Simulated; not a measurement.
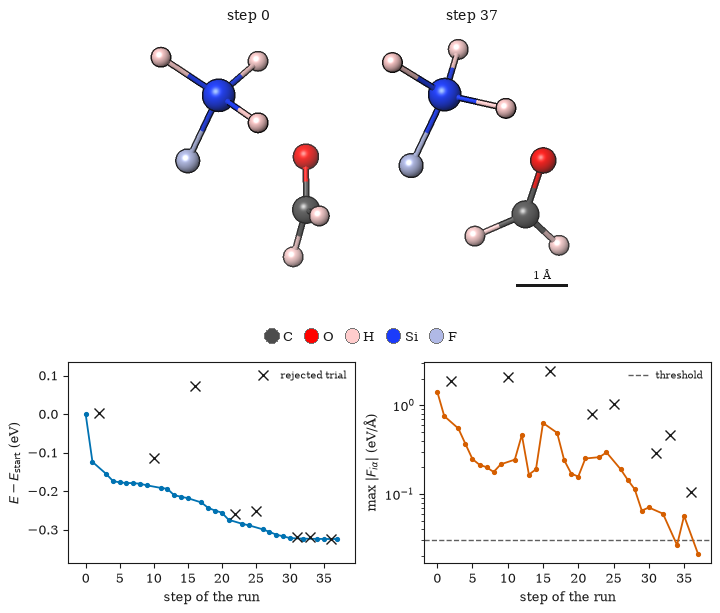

First and last geometry of a relaxation of CH5FOSi (coarse preliminary run), with the history of the run. A ball-and-stick model, seen from a free direction.

Method: RKS PBE-D4/def2-SVP.

Input
```yaml
crystal:
  periodic: [false, false, false]
  atoms:
    - {symbol: C, position_ang: [-0.127200, -0.124800, -2.038900]}
    - {symbol: O, position_ang: [-0.602400, 0.940700, -1.787800]}
    - {symbol: H, position_ang: [-0.597600, -0.837300, -2.735400]}
    - {symbol: H, position_ang: [0.818100, -0.476400, -1.596200]}
    - {symbol: Si, position_ang: [0.146200, 0.174400, 1.676000]}
    - {symbol: F, position_ang: [-0.683000, -0.937000, 0.857000]}
    - {symbol: H, position_ang: [-0.402600, 0.138200, 3.022100]}
    - {symbol: H, position_ang: [-0.069800, 1.432300, 0.991300]}
    - {symbol: H, position_ang: [1.518300, -0.310200, 1.612000]}
basis:
  gaussian: {orbitals: def2-SVP}
hamiltonian: {xc: pbe, dispersion: d4}
relax: {f_tol: 0.03, max_steps: 250}
```

Command:
```bash
dft run in.yaml --threads 4 --pin off --events-out ev --progress --plain --max-ram 9574MiB
```

Q: Read the history and describe the run.

A: It converged. The largest move after the best rigid fit is that of H4, 1.57 Å. By element the largest moves are H 1.57 Å, O 1.14 Å, C 0.16 Å, Si 0.14 Å, F 0.11 Å. Near-neighbour distances that change, for instance: Si5–H7 1.454 → 1.506 Å, Si5–H8 1.448 → 1.498 Å, Si5–H9 1.457 → 1.498 Å, Si5–F6 1.610 → 1.650 Å. Among the angles between lasting bonds that change: F6–Si5–H9 103.5° → 110.2°, H7–Si5–H8 113.8° → 108.9°, H7–Si5–H9 112.8° → 108.8°. After 29 accepted moves (37 points after the start) the energy has fallen by 0.324 eV. The largest force component goes from 1.4 to 0.021 eV/Å. The line search rejected the trial steps at points 2, 10, 16, 22, 25, 31, 33, 36 of the run, counted from 0. The forces were under the threshold at step 34 (counted from 0), but the run went on from there.

```tsv
step	E − E(0), eV	largest force component, eV/Å	note
0	0.0000	1.4307	
1	-0.1240	0.7562	
2	0.0032	1.8622	rejected
3	-0.1550	0.5480	
4	-0.1734	0.3675	
5	-0.1773	0.2477	
6	-0.1786	0.2137	
7	-0.1792	0.2007	
8	-0.1807	0.1773	
9	-0.1849	0.2163	
10	-0.1141	2.0995	rejected
11	-0.1914	0.2442	
13	-0.2105	0.1658	
14	-0.2143	0.1901	
16	0.0723	2.4401	rejected
17	-0.2292	0.4898	
19	-0.2502	0.1700	
20	-0.2557	0.1574	
21	-0.2741	0.2516	
23	-0.2846	0.2607	
24	-0.2886	0.2948	
26	-0.2988	0.1905	
27	-0.3055	0.1451	
28	-0.3127	0.1133	
30	-0.3216	0.0706	
31	-0.3192	0.2912	rejected
33	-0.3181	0.4682	rejected
34	-0.3237	0.0267	
36	-0.3238	0.1046	rejected
37	-0.3241	0.0210
```

Limits of the set-up: the start holds two separate molecules, 2.9 Å apart at their closest, whose relative position is a soft coordinate.

The run behind this (9 atoms in its input) took 28 s of wall time on 4 threads of Arm Neoverse V2. The host was shared, and the program was a development build.
